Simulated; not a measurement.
**Run report: H$_{2}$SO$_{4}$, frequency calculation**

The run: frequency calculation of H$_{2}$SO$_{4}$. Method and program: PBE/def2-SVP, RKS.

The geometry was optimised with PBE/def2-SVP. Figures and captions count atoms from 1; the log counts them from 0 in places.

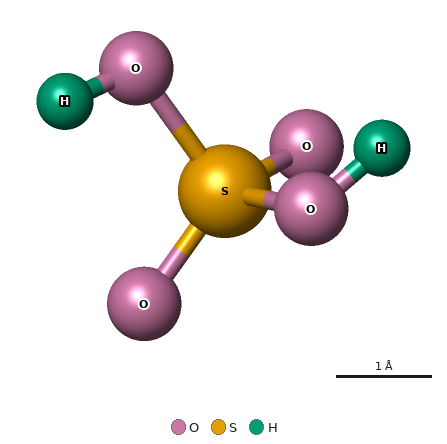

Fig. 1: The structure as given in the input (ball-and-stick view, seen at a tilt).

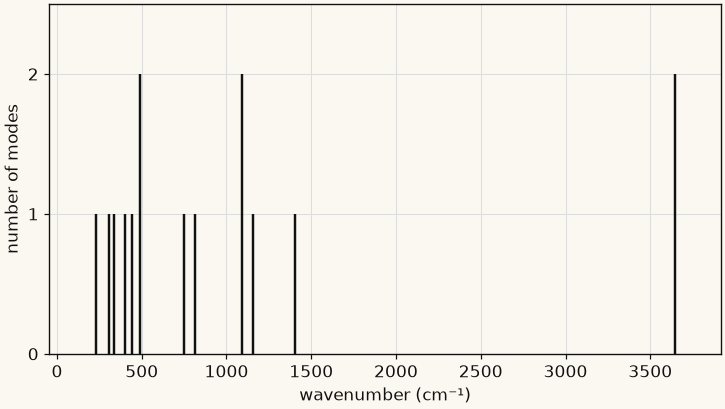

Fig. 2: Harmonic vibrational wavenumbers from the force constants; neighbouring modes closer than 16 cm⁻¹ are counted in one stick. 15 modes from 229 to 3647 cm⁻¹, none imaginary.

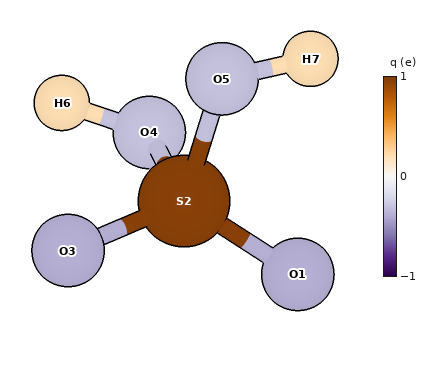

Fig. 3: Mulliken charges, as the colour of each atom (ball-and-stick view, seen at a tilt; atoms are numbered from 1 in the order of the input). By element: O −0.38 to −0.30, S +0.95 and H +0.21 e.

The input and output of the run follow.

Input
```yaml
crystal:
  periodic: [false, false, false]
  atoms:
    - {symbol: O, position_ang: [-1.003867, -0.383060, -1.360383]}
    - {symbol: S, position_ang: [-0.461115, -0.134928, -0.029061]}
    - {symbol: O, position_ang: [-1.201900, -0.262387, 1.221362]}
    - {symbol: O, position_ang: [0.189583, 1.374644, -0.104220]}
    - {symbol: O, position_ang: [0.884688, -1.060285, 0.171932]}
    - {symbol: H, position_ang: [0.327907, 1.667270, 0.823101]}
    - {symbol: H, position_ang: [1.264714, -1.201235, -0.722720]}
basis:
  gaussian:
    orbitals: def2-SVP
hamiltonian:
  xc: pbe
phonons:
  temperatures: {t_min: 298.15, t_max: 298.15, t_step: 1}
```

Launch command:
```bash
dft run job.yaml --threads 1 --pin off --max-ram 2610MiB --events-out events.jsonl --progress --plain --runs-dir runs
```

Output
```
Functional definition: PBE
  name "PBE"
  parameter kappa = 0.804
  parameter beta = 0.06672455060314922
  exchange = pbe_x(kappa = kappa, mu = beta*pi^2/3)
  correlation = pbe_c(beta = beta)
893 factors; their error is unknown
mean field evaluation 1: about -19016.0686 eV, gradient 9.5e1 eV
mean field evaluation 2: about -18962.0956 eV, gradient 2.0e2 eV
mean field evaluation 4: about -19031.0067 eV, gradient 1.9e1 eV
mean field evaluation 8: about -19031.5666 eV, gradient 9.8e-2 eV
mean field evaluation 16: about -19031.5667 eV, gradient 5.5e-5 eV
mean field -19031.56666087 eV, -699.3971747279 hartree, gradient 5.5e-5 eV, S^2 0.000000; 0 other end points of the search recorded, 0 dependent functions left out
the calculation of the forces begins
reference -19031.56667908 eV, -699.3971753970 hartree; 25, 25 occupied and 59, 59 virtual orbitals, 893 factors
these checks for a lower state are left out or cut short: stability, starts, cluster_reference, orbital_swaps, neighbouring_geometries, increment
893 factors; their error is unknown
mean field -19031.56661337 eV, -699.3971729824 hartree, gradient 1.6e-6 eV, S^2 0.000000; 0 other end points of the search recorded, 0 dependent functions left out
[... from here on the field's lines of each further geometry are left out, up to the last ...]
the calculation of the forces begins
reference -19031.56655022 eV, -699.3971706615 hartree; 25, 25 occupied and 59, 59 virtual orbitals, 893 factors
these checks for a lower state are left out or cut short: stability, starts, cluster_reference, orbital_swaps, neighbouring_geometries, increment
893 factors; their error is unknown
mean field -19031.56653207 eV, -699.3971699944 hartree, gradient 1.7e-6 eV, S^2 0.000000; 0 other end points of the search recorded, 0 dependent functions left out
the calculation of the forces begins
reference -19031.56655027 eV, -699.3971706632 hartree; 25, 25 occupied and 59, 59 virtual orbitals, 893 factors
Total energy: -19031.56667908 eV, -699.3971753970 hartree
Atom 0 at    -1.003867    -0.383060    -1.360383 Å, force    -0.001704     0.000276    -0.000664 eV/Å
Atom 1 at    -0.461115    -0.134928    -0.029061 Å, force     0.001721     0.000503     0.000108 eV/Å
Atom 2 at    -1.201900    -0.262387     1.221362 Å, force    -0.001352    -0.001171     0.000472 eV/Å
Atom 3 at     0.189583     1.374644    -0.104220 Å, force     0.000561     0.000161    -0.000412 eV/Å
Atom 4 at     0.884688    -1.060285     0.171932 Å, force     0.000507     0.000151     0.000480 eV/Å
Atom 5 at     0.327907     1.667270     0.823101 Å, force     0.000158     0.000023    -0.000297 eV/Å
Atom 6 at     1.264714    -1.201235    -0.722720 Å, force     0.000110     0.000055     0.000314 eV/Å
Dipole moment:     0.562993     0.164743     0.035484 e Å
Vibrations: 228.66 306.28 334.81 403.65 445.10 485.74 492.92 748.34 811.41 1086.89 1101.74 1153.48 1404.63 3642.97 3647.15 cm⁻¹, zero-point energy 1.010085 eV
```

Summary

| quantity | value |
| --- | --- |
| outcome | converged |
| total energy | −699.397175 hartree |
| basis functions | 84 |
| largest force | 0.002 eV/Å |
| zero-point energy | 0.037120 hartree |
| dipole moment | 2.82 D |
| wavenumbers, lowest and highest | 229 and 3647 cm⁻¹ |
| hardware | 1 thread of Intel Xeon (Granite Rapids), 128 GiB of memory available, shared host |
| wall time | 17 s |
| peak memory | 0.12 GiB |
